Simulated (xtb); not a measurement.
# CH7B2NO (SMILES BCOBN): GFN0-xTB

What is the vertical singlet–triplet gap of CH7B2NO at GFN0-xTB? 

The results are computed with xtb 6.7.1.

19 further runs of the same task are left out: 19 set aside as unsound or not needed.

## 1. The molecule

The species is CH7B2NO (12 atoms), meant as a singlet with charge 0. As SMILES, `BCOBN`. Geometry: relaxed at GFN2-xTB. This is one conformer, not always the lowest.

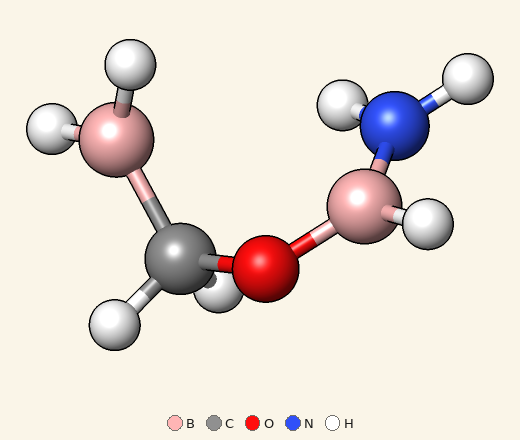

Viewed from a chosen angle; boron pink, carbon grey, oxygen red, nitrogen blue, hydrogen white.

## 2. Energy and gradient at GFN0-xTB

The input, xtb.inp:

```
$chrg 0
$spin 0
$end
```

The input, geom.xyz:

```xyz
12

B     -1.47953000    -0.56567000     0.68192000
C     -0.04396000    -1.15086000     0.44480000
O      1.06891000    -0.29904000     0.67651000
B      1.30075000     0.81267000    -0.04995000
N      0.48704000     1.24778000    -1.10723000
H     -1.63067000     0.49441000     1.14559000
H     -2.39624000    -1.23657000     0.40564000
H      0.04670000    -1.59139000    -0.56108000
H      0.08747000    -2.00110000     1.13283000
H      2.26313000     1.41639000     0.23567000
H      0.66233000     2.08610000    -1.62913000
H     -0.36594000     0.78728000    -1.37556000
```

Command:

```console
xtb --input xtb.inp --gfn0 --grad -- geom.xyz > xtb.out 2> xtb.err
```

The log of the run:

```text
* xtb version 6.7.1
[...]
[WARNING] Please study the warnings concerning your input carefully
-1- prog_main_parseArguments: The use of '--gfn0' is discouraged, please use '--gfn 0' next time
########################################################################
[...]
          :  # basis functions                  34          :
[...]
          :  # electrons                        28          :
[...]
 Zeroth order Hamiltonian       ...        0 min,  0.000 sec ( 12.131%)
[...]
         ::                     SUMMARY                     ::
         :::::::::::::::::::::::::::::::::::::::::::::::::::::
         :: total energy             -14.921787628576 Eh    ::
         :: gradient norm              0.029023011324 Eh/a0 ::
         :: HOMO-LUMO gap              4.324680861479 eV    ::
         ::.................................................::
         :: H0 energy                -14.977064567584 Eh    ::
         :: repulsion energy           0.182713676671 Eh    ::
         :: electrostat energy        -0.081976078429 Eh    ::
         :: -> Gsolv                   0.000000000000 Eh    ::
         ::    -> Gsasa                0.000000000000 Eh    ::
         ::    -> Gshift               0.000000000000 Eh    ::
         :: dispersion energy         -0.002710243046 Eh    ::
         :: short-range corr.         -0.042750416189 Eh    ::
         :: add. restraining           0.000000000000 Eh    ::
         :: total charge               0.000000000000 e     ::
         :::::::::::::::::::::::::::::::::::::::::::::::::::::
[...]
        14        2.0000           -0.4130540             -11.2398 (HOMO)
        15                         -0.2541249              -6.9151 (LUMO)
[...]
     #   Z          covCN         q      C6AA      α(0)
     1   5 B        2.780    -0.151    41.394    10.490
     2   6 C        3.611     0.105    21.536     6.769
     3   8 O        1.637    -0.301    18.886     5.878
     4   5 B        2.582     0.195    32.163     9.371
     5   7 N        2.561    -1.064    54.084    11.009
     6   1 H        0.940     0.113     1.668     2.019
     7   1 H        0.939     0.072     2.060     2.244
     8   1 H        0.923     0.067     2.124     2.279
     9   1 H        0.923     0.060     2.204     2.322
    10   1 H        0.939     0.121     1.603     1.980
    11   1 H        0.861     0.389     0.499     1.107
    12   1 H        0.860     0.395     0.489     1.095
[...]
          | TOTAL ENERGY              -14.921787628576 Eh   |
          | GRADIENT NORM               0.029023011324 Eh/α |
          | HOMO-LUMO GAP               4.324680861479 eV   |
           -------------------------------------------------
[...]
```

Standard error:

```text
normal termination of xtb
```

Run time: 0.044 s. Hardware: 1 thread of Intel Xeon Platinum 8488C (Sapphire Rapids), shared host.

## 3. The triplet, same level

The input, input.inp:

```
$chrg 0
$spin 2
$end
```

The input, coord:

```
$coord
     -2.795906493168     -1.068961376917      1.288642038905  b
     -0.083072360439     -2.174810207787      0.840550180234  c
      2.019947151874     -0.565103700308      1.278418620571  o
      2.458061256607      1.535723729700     -0.094391819925  b
      0.920372211738      2.357962463786     -2.092361456969  n
     -3.081519699644      0.934299493276      2.164851351110  h
     -4.528237328873     -2.336778633928      0.766548505193  h
      0.088250210020     -3.007291257468     -1.060287534005  h
      0.165294344121     -3.781530947989      2.140738445760  h
      4.276695884424      2.676589185659      0.445351755791  h
      1.251622304123      3.942157668582     -3.078609521412  h
     -0.691526378046      1.487743583395     -2.599431667990  h
$end
```

Command:

```console
xtb coord --gfn 0 --json -I input.inp --grad > out.txt
```

The log of the run:

```text
* xtb version 6.7.1
[...]
          :  # basis functions                  34          :
[...]
          :  # electrons                        28          :
[...]
 Zeroth order Hamiltonian       ...        0 min,  0.000 sec ( 11.795%)
[...]
         ::                     SUMMARY                     ::
         :::::::::::::::::::::::::::::::::::::::::::::::::::::
         :: total energy             -14.762858537742 Eh    ::
         :: gradient norm              0.079021530061 Eh/a0 ::
         :: HOMO-LUMO gap              1.719139520087 eV    ::
         ::.................................................::
         :: H0 energy                -14.818135476744 Eh    ::
         :: repulsion energy           0.182713676667 Eh    ::
         :: electrostat energy        -0.081976078429 Eh    ::
         :: -> Gsolv                   0.000000000000 Eh    ::
         ::    -> Gsasa                0.000000000000 Eh    ::
         ::    -> Gshift               0.000000000000 Eh    ::
         :: dispersion energy         -0.002710243046 Eh    ::
         :: short-range corr.         -0.042750416190 Eh    ::
         :: add. restraining           0.000000000000 Eh    ::
         :: total charge              -0.000000000000 e     ::
         :::::::::::::::::::::::::::::::::::::::::::::::::::::
[...]
        15        1.0000           -0.2541249              -6.9151 (HOMO)
        16                         -0.1909477              -5.1960 (LUMO)
[...]
     #   Z          covCN         q      C6AA      α(0)
     1   5 b        2.780    -0.151    41.394    10.490
     2   6 c        3.611     0.105    21.536     6.769
     3   8 o        1.637    -0.301    18.886     5.878
     4   5 b        2.582     0.195    32.163     9.371
     5   7 n        2.561    -1.064    54.084    11.009
     6   1 h        0.940     0.113     1.668     2.019
     7   1 h        0.939     0.072     2.060     2.244
     8   1 h        0.923     0.067     2.124     2.279
     9   1 h        0.923     0.060     2.204     2.322
    10   1 h        0.939     0.121     1.603     1.980
    11   1 h        0.861     0.389     0.499     1.107
    12   1 h        0.860     0.395     0.489     1.095
[...]
          | TOTAL ENERGY              -14.762858537742 Eh   |
          | GRADIENT NORM               0.079021530061 Eh/α |
          | HOMO-LUMO GAP               1.719139520087 eV   |
           -------------------------------------------------
[...]
```

Standard error:

```text
normal termination of xtb
```

It took 0.043 s on 1 thread of Intel Xeon Platinum 8488C (Sapphire Rapids), shared host.

## 4. Summary of results

At GFN0-xTB:

```
                                        quantity         value
                           singlet: total energy  -14.92179 Eh
                          singlet: dipole moment        2.31 D
                            singlet: HOMO energy     -11.24 eV
                            singlet: LUMO energy      -6.92 eV
                          singlet: HOMO–LUMO gap       4.32 eV
                      singlet: dispersion energy  -7.12 kJ/mol
               singlet: largest force on an atom    0.748 eV/Å
         singlet: mean polarisability (D4 model)    56.6 bohr³
                           triplet: total energy  -14.76286 Eh
                          triplet: dipole moment        7.41 D
            triplet: HOMO energy (partly filled)      -6.92 eV
                            triplet: LUMO energy      -5.20 eV
                      triplet: dispersion energy  -7.12 kJ/mol
               triplet: largest force on an atom    2.993 eV/Å
         triplet: mean polarisability (D4 model)    56.6 bohr³
vertical energy of the triplet above the singlet      4.325 eV
```

**Reading.** The method runs without spin polarisation, so open shells lack the exchange term that lowers high spin: such gaps come out too high and can have the wrong sign. The largest force (singlet) is 0.75 eV/Å: the shape isn't a stationary point for this species at this level. At this shape the triplet lies 4.32 eV (417 kJ/mol) above the singlet.
